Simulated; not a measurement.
## Geometry relaxation of CH$_{6}$NS

The run: geometry relaxation of CH$_{6}$NS, multiplicity 2. Method and program: UKS PBE0/def2-SVP.

The input holds or restrains some coordinates. It belongs to a series of runs on one base structure; here: pulled along the bonds that form and break, towards end B. Figures and captions count atoms from 1; the log counts them from 0 in places.

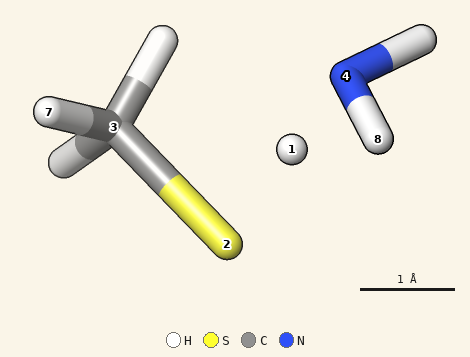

*The input geometry (stick view, seen at a tilt; atoms are numbered from 1 in the order of the input).*

Bond lengths as drawn: C–H 1.09 Å, C–S 1.80 Å and H–N 1.01 to 1.02 Å.

**The input**
```yaml
crystal:
  periodic: [false, false, false]
  atoms:
    - { symbol: H, position_ang: [-0.6283, 0.2027, 0.7313] }
    - { symbol: S, position_ang: [-0.9813, 0.4099, -1.0158] }
    - { symbol: C, position_ang: [0.7012, 0.0106, -1.5163] }
    - { symbol: "N", position_ang: [-0.392, -0.0342, 2.0197] }
    - { symbol: H, position_ang: [0.7264, 0.0103, -2.6031] }
    - { symbol: H, position_ang: [0.9632, -0.9722, -1.136] }
    - { symbol: H, position_ang: [1.381, 0.7631, -1.1259] }
    - { symbol: H, position_ang: [-1.0398, 0.5911, 2.4902] }
    - { symbol: H, position_ang: [-0.7305, -0.9812, 2.156] }
magnetization:
  spin_polarized: true
  initial_magnetization: 1
basis:
  gaussian: { orbitals: def2-SVP }
hamiltonian:
  xc: pbe0
relax:
  f_tol: 0.15
  max_steps: 25
  restrain:
    - { distance: [0, 3], at: 1.02, k: 30.0 }
    - { distance: [1, 0], at: 2.66, k: 30.0 }
```

Hardware: 2 threads of Intel Xeon (Sapphire Rapids), 16 GiB of memory available, shared host.

Run as:
```bash
dft run input.yaml --threads 2 --pin off --max-ram 3072MiB --backend cpu --events-out ev --progress --plain --runs-dir out
```

**What the program printed**
```
The last accepted step is kept in [file] (removed where the run ends without a failure and the disk answers)
Engine: dft, x86_64-unknown-linux-gnu
Functional definition: PBE0
  parameter a = 0.25
  parameter kappa = 0.804
  parameter beta = 0.06672455060314922
  exchange = (1 - a)*pbe_x(kappa = kappa, mu = beta*pi^2/3) + a*exact_x
  correlation = pbe_c(beta = beta)
827 factors; integrals over basis functions are off by at most 3.6e-4 eV
mean field evaluation 1: about -13436.5594 eV, gradient 4.4e1 eV
mean field evaluation 2: about -13409.9470 eV, gradient 7.7e1 eV
mean field evaluation 4: about -13445.1565 eV, gradient 5.2e0 eV
mean field evaluation 8: about -13445.3745 eV, gradient 1.3e0 eV
mean field evaluation 16: about -13445.7106 eV, gradient 7.9e-2 eV
mean field evaluation 32: about -13445.6098 eV, gradient 8.0e-1 eV
mean field -13445.71077696 eV, -494.1207572232 hartree, gradient 4.9e-7 eV, S^2 0.765214; 2 other end points of the search recorded, 0 dependent functions left out
the calculation of the forces begins
reference -13445.71080149 eV, -494.1207581248 hartree; 18, 17 occupied and 58, 59 virtual orbitals, 827 factors
relax step   1: F+E_penalty+E_count = -13445.71077696 eV  Δ(F+E_penalty+E_count) = +0.000e0 eV  max|allowed force component| = 3.315e0 eV/Å  E_restraint = 12.69087065 eV  max|allowed force component, restraints' pulls added| = 3.685e1 eV/Å  Δτ_max = 0.0000 Å  (114 SCF iters, accepted)
  distance H 0 - N 3 = 1.3311 Å
  distance S 1 - H 0 = 1.7944 Å
these checks for a lower state are left out or cut short: starts, cluster_reference, orbital_swaps, neighbouring_geometries, increment
827 factors; integrals over basis functions are off by at most 4.0e-4 eV
mean field -13446.41962216 eV, -494.1468068037 hartree, gradient 3.9e-8 eV, S^2 0.754516; 0 other end points of the search recorded, 0 dependent functions left out
[... from here on the field's lines of each further geometry are left out, up to the last ...]
relax step   2: F+E_penalty+E_count = -13446.41962216 eV  Δ(F+E_penalty+E_count) = -7.088e-1 eV  max|allowed force component| = 2.725e0 eV/Å  E_restraint = 3.94136754 eV  max|allowed force component, restraints' pulls added| = 2.022e1 eV/Å  Δτ_max = 0.1949 Å  (107 SCF iters, accepted)
relax step   3: F+E_penalty+E_count = -13446.39469451 eV  Δ(F+E_penalty+E_count) = +2.493e-2 eV  max|allowed force component| = 4.382e0 eV/Å  E_restraint = 0.30768842 eV  max|allowed force component, restraints' pulls added| = 6.130e0 eV/Å  Δτ_max = 0.1948 Å  (96 SCF iters, accepted)
relax step   4: F+E_penalty+E_count = -13446.60177309 eV  Δ(F+E_penalty+E_count) = -2.071e-1 eV  max|allowed force component| = 5.483e-1 eV/Å  E_restraint = 0.00441080 eV  max|allowed force component, restraints' pulls added| = 7.895e-1 eV/Å  Δτ_max = 0.1925 Å  (114 SCF iters, accepted)
relax step   5: F+E_penalty+E_count = -13446.66337179 eV  Δ(F+E_penalty+E_count) = -6.160e-2 eV  max|allowed force component| = 6.945e-1 eV/Å  E_restraint = 0.00728978 eV  max|allowed force component, restraints' pulls added| = 1.005e0 eV/Å  Δτ_max = 0.1925 Å  (76 SCF iters, accepted)
relax step   6: F+E_penalty+E_count = -13446.69422328 eV  Δ(F+E_penalty+E_count) = -3.085e-2 eV  max|allowed force component| = 3.919e-1 eV/Å  E_restraint = 0.00281236 eV  max|allowed force component, restraints' pulls added| = 6.210e-1 eV/Å  Δτ_max = 0.1065 Å  (55 SCF iters, accepted)
relax step   7: F+E_penalty+E_count = -13446.71031313 eV  Δ(F+E_penalty+E_count) = -1.609e-2 eV  max|allowed force component| = 6.408e-1 eV/Å  E_restraint = 0.00446730 eV  max|allowed force component, restraints' pulls added| = 8.291e-1 eV/Å  Δτ_max = 0.1937 Å  (91 SCF iters, accepted)
relax step   8: F+E_penalty+E_count = -13446.72819478 eV  Δ(F+E_penalty+E_count) = -1.788e-2 eV  max|allowed force component| = 7.089e-1 eV/Å  E_restraint = 0.00153314 eV  max|allowed force component, restraints' pulls added| = 6.744e-1 eV/Å  Δτ_max = 0.1949 Å  (52 SCF iters, accepted)
relax step   9: F+E_penalty+E_count = -13446.74314690 eV  Δ(F+E_penalty+E_count) = -1.495e-2 eV  max|allowed force component| = 5.893e-1 eV/Å  E_restraint = 0.00069372 eV  max|allowed force component, restraints' pulls added| = 5.089e-1 eV/Å  Δτ_max = 0.1206 Å  (88 SCF iters, accepted)
relax step  10: F+E_penalty+E_count = -13446.75685809 eV  Δ(F+E_penalty+E_count) = -1.371e-2 eV  max|allowed force component| = 3.862e-1 eV/Å  E_restraint = 0.00272181 eV  max|allowed force component, restraints' pulls added| = 6.145e-1 eV/Å  Δτ_max = 0.1924 Å  (55 SCF iters, accepted)
the calculation of the forces begins
reference -13446.77877362 eV, -494.1600053764 hartree; 18, 17 occupied and 58, 59 virtual orbitals, 827 factors
relax step  11: F+E_penalty+E_count = -13446.77874976 eV  Δ(F+E_penalty+E_count) = -2.189e-2 eV  max|allowed force component| = 5.467e-2 eV/Å  E_restraint = 0.00009292 eV  max|allowed force component, restraints' pulls added| = 5.954e-2 eV/Å  Δτ_max = 0.2000 Å  (56 SCF iters, accepted)
  distance H 0 - N 3 = 1.0225 Å
  distance S 1 - H 0 = 2.6603 Å
827 factors; integrals over basis functions are off by at most 4.0e-4 eV
mean field evaluation 224: about -13446.7787 eV, gradient 3.8e-5 eV
```

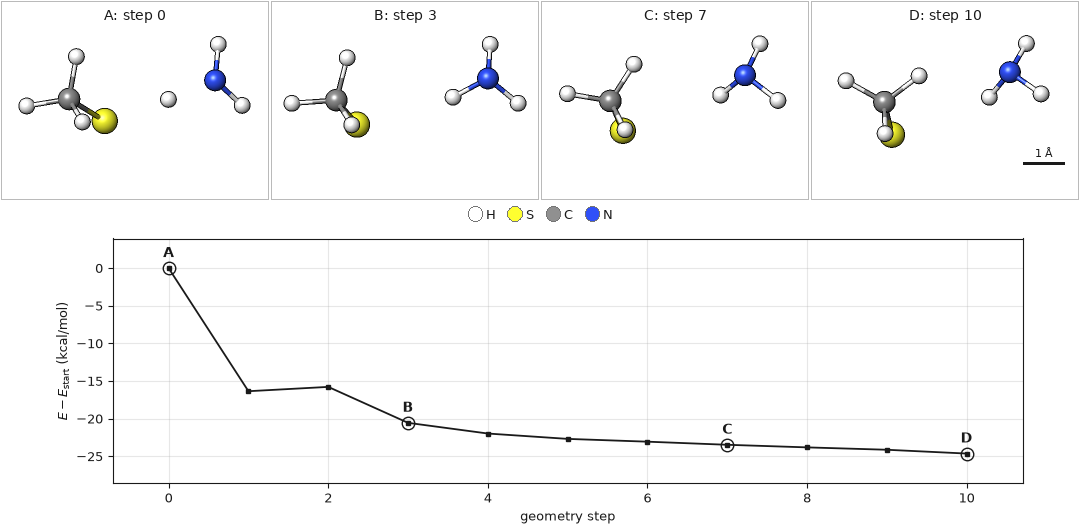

*Frames of the restrained relaxation (ball-and-stick view, seen at a tilt) above the curves, on which the letters mark them (the first geometry is step 0 here and step 1 in the log).*

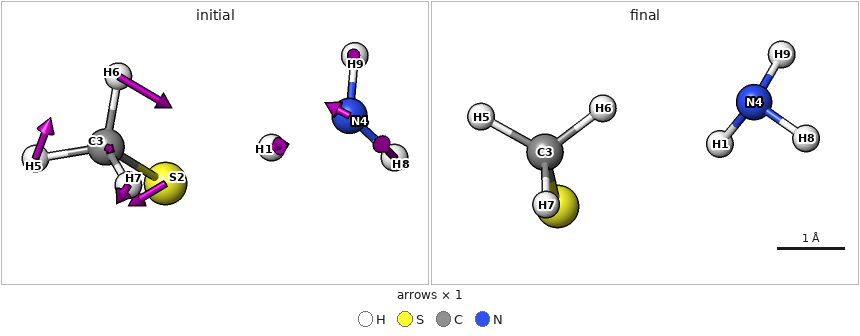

*Before (left) and after (right) the restrained relaxation, at one scale (ball-and-stick view, seen at a tilt). The pink arrows give the displacements, at true length.*

H6 moves most after the best rigid fit: 0.95 Å. By element the largest moves are H 0.95 Å, S 0.69 Å, N 0.44 Å, C 0.16 Å. Among the contacts that change: H1–N4 1.331 → 1.022 Å, C3–H7 1.087 → 1.106 Å, S2–C3 1.800 → 1.786 Å, C3–H5 1.087 → 1.100 Å. New bonds form: H1–N4 (1.33 → 1.02 Å). Among the angles that change: S2–C3–H5 107.4° → 112.1°, H6–C3–H7 110.5° → 106.9°, H5–C3–H6 110.1° → 112.6°. After 10 geometry steps the energy has fallen by 24.6 kcal/mol. The largest force component goes from 3.3 to 0.055 eV/Å. (Atoms are counted from 1 in the order of the input.)

```
mean field -13446.77874976 eV, -494.1600044996 hartree, gradient 6.6e-6 eV, S^2 0.753434; 3 other end points of the search recorded, 0 dependent functions left out
the calculation of the forces begins
reference -13446.77877362 eV, -494.1600053764 hartree; 18, 17 occupied and 58, 59 virtual orbitals, 827 factors
Total energy: -13446.77877362 eV, -494.1600053764 hartree
Atom 0 at    -0.948685     0.101586     0.952735 Å, force    -0.046799     0.046781     0.017457 eV/Å
Atom 1 at    -1.102398     0.567623    -1.661954 Å, force    -0.040229     0.037598    -0.023794 eV/Å
Atom 2 at     0.606101     0.110192    -1.410388 Å, force     0.054669    -0.047158     0.011354 eV/Å
Atom 3 at    -0.342056    -0.295545     1.673654 Å, force     0.020237    -0.045112     0.007840 eV/Å
Atom 4 at     0.992386    -0.513167    -2.229681 Å, force     0.011292    -0.003082    -0.006598 eV/Å
Atom 5 at     0.725992    -0.366557    -0.422970 Å, force     0.048064     0.005600    -0.013865 eV/Å
Atom 6 at     1.195519     1.045473    -1.389025 Å, force    -0.036772     0.008797    -0.014366 eV/Å
Atom 7 at    -0.260906     0.415330     2.399376 Å, force    -0.007917    -0.009068    -0.001248 eV/Å
Atom 8 at    -0.866051    -1.064836     2.088353 Å, force    -0.002545     0.005643     0.023220 eV/Å
Dipole moment:     0.028748     0.027127     0.211197 e Å
```

**Trajectory as extended XYZ (Å, eV, eV/Å), 11 frames, from step=1 to step=11**
```
9
Properties=species:S:1:pos:R:3:forces:R:3 step=1 energy=-13445.71078
H    -0.6283    0.2027    0.7313    0.4503  -0.3965   2.5275
S    -0.9813    0.4099   -1.0158   -0.1563  -0.1163   0.5413
C     0.7012    0.0106   -1.5163   -0.5138   0.2824   0.5559
N    -0.3920   -0.0342    2.0197    0.3067   0.7503  -3.3147
H     0.7264    0.0103   -2.6031    0.0545  -0.0559  -0.4775
H     0.9632   -0.9722   -1.1360    0.2499  -0.4535  -0.0133
H     1.3810    0.7631   -1.1259    0.4281   0.2133   0.0118
H    -1.0398    0.5911    2.4902   -0.4342   0.0996   0.1159
H    -0.7305   -0.9812    2.1560   -0.3853  -0.3233   0.0531
9
Properties=species:S:1:pos:R:3:forces:R:3 step=2 energy=-13446.41962
H    -0.5912    0.1796    0.9213    0.4614  -0.5122   2.7251
S    -1.0206    0.4292   -1.1774    0.0535  -0.1036   0.0142
C     0.6990    0.0125   -1.5172   -0.6352   0.3001   0.2819
N    -0.3914   -0.0299    1.9998   -0.2988   0.5667  -2.5405
H     0.7316    0.0087   -2.6074    0.2983  -0.1125  -0.4335
H     0.9631   -0.9754   -1.1360    0.0353  -0.3060  -0.0114
H     1.3833    0.7656   -1.1255    0.2225   0.1954   0.0409
H    -1.0413    0.5907    2.4884   -0.0218  -0.1138  -0.0241
H    -0.7326   -0.9810    2.1541   -0.1151   0.0859  -0.0524
9
Properties=species:S:1:pos:R:3:forces:R:3 step=3 energy=-13446.39470
H    -0.5508    0.1537    1.1033   -0.5660   0.8193  -4.3819
S    -1.0589    0.4497   -1.3672    0.3391  -0.0900   0.2573
C     0.6887    0.0183   -1.5216   -0.6207   0.0270  -0.0505
N    -0.3905   -0.0289    2.0140    0.8289  -0.7579   3.8839
H     0.7513    0.0034   -2.6176    0.4804  -0.0774  -0.2533
H     0.9533   -0.9771   -1.1371   -0.1503  -0.0338   0.0072
H     1.3801    0.7705   -1.1236   -0.0518   0.1773  -0.0055
H    -1.0389    0.5832    2.4931   -0.1692   0.1063   0.3912
H    -0.7344   -0.9728    2.1569   -0.0904  -0.1709   0.1515
9
Properties=species:S:1:pos:R:3:forces:R:3 step=4 energy=-13446.60177
H    -0.5653    0.2193    1.1196    0.0121  -0.2518   0.5283
S    -1.0699    0.4159   -1.4927    0.2058   0.0946   0.2018
C     0.6844    0.0259   -1.5919   -0.2921  -0.4284  -0.5483
N    -0.3910   -0.0733    2.0972   -0.2363   0.2351  -0.3569
H     0.8821   -0.0444   -2.6853    0.2339   0.1102   0.3579
H     0.9337   -0.9433   -1.1284   -0.0174   0.1630   0.0608
H     1.3165    0.8203   -1.1648   -0.1047   0.0879  -0.0682
H    -0.9538    0.5741    2.6656    0.1588  -0.3389  -0.1753
H    -0.8369   -0.9943    2.1807    0.0399   0.3283  -0.0001
9
Properties=species:S:1:pos:R:3:forces:R:3 step=5 energy=-13446.66337
H    -0.7128    0.0968    1.1022    0.1248  -0.0853   0.5915
S    -1.0427    0.5138   -1.5158    0.1825   0.0313   0.2280
C     0.6876    0.0346   -1.6199   -0.2083  -0.2895  -0.6945
N    -0.3916   -0.0826    2.0737   -0.3613  -0.3061  -0.4756
H     0.9327   -0.0915   -2.6927    0.1575   0.0025   0.2635
H     0.9061   -0.9009   -1.0760   -0.0386   0.2249   0.0932
H     1.3238    0.8450   -1.2302   -0.0783   0.0454   0.1394
H    -0.9050    0.5874    2.6517    0.0397  -0.0869  -0.0738
H    -0.7983   -1.0024    2.3072    0.1821   0.4637  -0.0716
9
Properties=species:S:1:pos:R:3:forces:R:3 step=6 energy=-13446.69422
H    -0.7349    0.0795    1.0640    0.0783  -0.0143   0.3490
S    -1.0599    0.5404   -1.5407    0.1859  -0.0318   0.1148
C     0.6641    0.0335   -1.5972   -0.1400  -0.1370  -0.3675
N    -0.3641   -0.0976    2.0115   -0.3064  -0.3900  -0.2705
H     0.9774   -0.1275   -2.6438    0.0372  -0.0345   0.1661
H     0.8555   -0.8679   -0.9883   -0.0336   0.1931   0.0012
H     1.2735    0.8594   -1.1941   -0.0364   0.0178   0.1185
H    -0.8325    0.5835    2.6106    0.0194   0.0049  -0.0270
H    -0.7792   -1.0033    2.2782    0.1956   0.3919  -0.0846
9
Properties=species:S:1:pos:R:3:forces:R:3 step=7 energy=-13446.71031
H    -0.8660    0.1109    1.0319    0.2354  -0.0249   0.3729
S    -1.0840    0.5335   -1.5933    0.2119  -0.0844   0.0217
C     0.6437    0.0368   -1.5557    0.0000  -0.1285  -0.1207
N    -0.3382   -0.1337    1.8883   -0.5945   0.4737   0.2170
H     1.0354   -0.1925   -2.5676   -0.1091   0.0539   0.3005
H     0.8119   -0.8076   -0.8574   -0.0770   0.2362  -0.1345
H     1.2075    0.8961   -1.1455   -0.0354  -0.0631  -0.0197
H    -0.6399    0.5657    2.6001    0.2698  -0.5745  -0.6408
H    -0.7705   -1.0091    2.1993    0.0988   0.1116   0.0037
9
Properties=species:S:1:pos:R:3:forces:R:3 step=8 energy=-13446.72819
H    -0.9110    0.0903    1.0001    0.0858   0.0770   0.0321
S    -1.1036    0.5235   -1.6254    0.2221  -0.0841   0.0219
C     0.6277    0.0511   -1.5049   -0.1424   0.0594  -0.0311
N    -0.3254   -0.1882    1.7956   -0.4920   0.2540   0.7089
H     1.0538   -0.2351   -2.4772   -0.0238   0.0081  -0.0076
H     0.7792   -0.7371   -0.7518   -0.0546   0.0515   0.0534
H     1.1681    0.9394   -1.1309   -0.0096  -0.0157  -0.0053
H    -0.4673    0.5604    2.5095    0.1459  -0.6693  -0.6744
H    -0.8217   -1.0042    2.1852    0.2685   0.3191  -0.0979
9
Properties=species:S:1:pos:R:3:forces:R:3 step=9 energy=-13446.74315
H    -0.8874    0.0729    0.9680    0.0249   0.0733   0.0084
S    -1.1077    0.5470   -1.6448    0.1742  -0.0685   0.0271
C     0.6145    0.0637   -1.4767   -0.0818  -0.0481  -0.0189
N    -0.3127   -0.2155    1.7662   -0.3913   0.1604   0.5893
H     1.0447   -0.2993   -2.4244   -0.0458   0.0425   0.0822
H     0.7442   -0.6675   -0.6597   -0.0277   0.1175  -0.0458
H     1.1622    0.9714   -1.1626   -0.0029  -0.0287  -0.0270
H    -0.4315    0.5404    2.4676    0.1186  -0.5067  -0.5089
H    -0.8264   -1.0131    2.1665    0.2317   0.2582  -0.1064
9
Properties=species:S:1:pos:R:3:forces:R:3 step=10 energy=-13446.75686
H    -1.0338    0.1075    1.0013    0.2952  -0.1394   0.2328
S    -1.0898    0.5497   -1.6241    0.0133  -0.0015  -0.0220
C     0.6290    0.0838   -1.4520    0.2845  -0.0877   0.0665
N    -0.3573   -0.2563    1.6921   -0.3561   0.2241   0.1206
H     1.0185   -0.4145   -2.3676   -0.1006   0.1959   0.3862
H     0.7738   -0.5287   -0.5299   -0.0502   0.2935  -0.3598
H     1.1965    1.0338   -1.2918   -0.1769  -0.3670  -0.0805
H    -0.3068    0.4639    2.4224    0.0503  -0.1439  -0.2400
H    -0.8302   -1.0392    2.1497    0.0405   0.0259  -0.1038
9
Properties=species:S:1:pos:R:3:forces:R:3 step=11 energy=-13446.77875
H    -0.9487    0.1016    0.9527   -0.0468   0.0468   0.0175
S    -1.1024    0.5676   -1.6620   -0.0402   0.0376  -0.0238
C     0.6061    0.1102   -1.4104    0.0547  -0.0472   0.0114
N    -0.3421   -0.2955    1.6737    0.0202  -0.0451   0.0078
H     0.9924   -0.5132   -2.2297    0.0113  -0.0031  -0.0066
H     0.7260   -0.3666   -0.4230    0.0481   0.0056  -0.0139
H     1.1955    1.0455   -1.3890   -0.0368   0.0088  -0.0144
H    -0.2609    0.4153    2.3994   -0.0079  -0.0091  -0.0012
H    -0.8661   -1.0648    2.0884   -0.0025   0.0056   0.0232
```

**Key numbers**

- outcome: converged under the restraints of the input
- total energy: −13446.7788 eV
- mean-field energy: −13446.7788 eV
- ⟨S²⟩: 0.753
- largest force (length of the vector) at the end, held atoms and coordinates included: 0.073 eV/Å
- wall time: 39 s (CPU time 75 s)
- peak memory: 0.23 GiB
